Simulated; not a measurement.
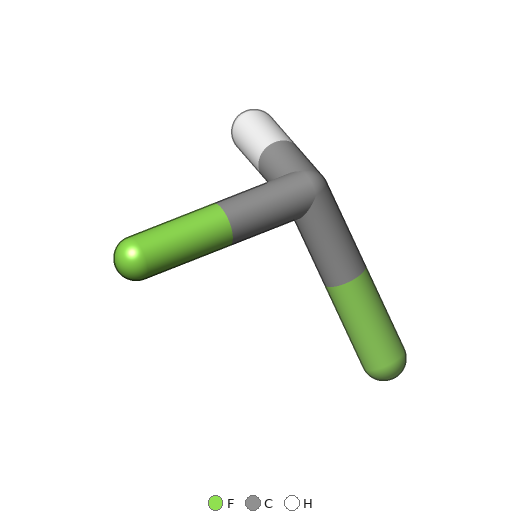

Charge −1, singlet. The geometry was computed by an optimisation with PBE0-D4/def2-TZVPD. No frequency run is at hand to confirm it as a minimum. Level of theory: RHF-CCSD(T), frozen core/def2-TZVPPD.

Q: Give the T1 diagnostic at this level.

A: 0.015.

Timing: the CCSD(T)/def2-TZVPPD run behind this (4 atoms in its input) took 10 s (wall time) on 2 threads of AMD EPYC 7B13. The host was shared, and the program was a development build.
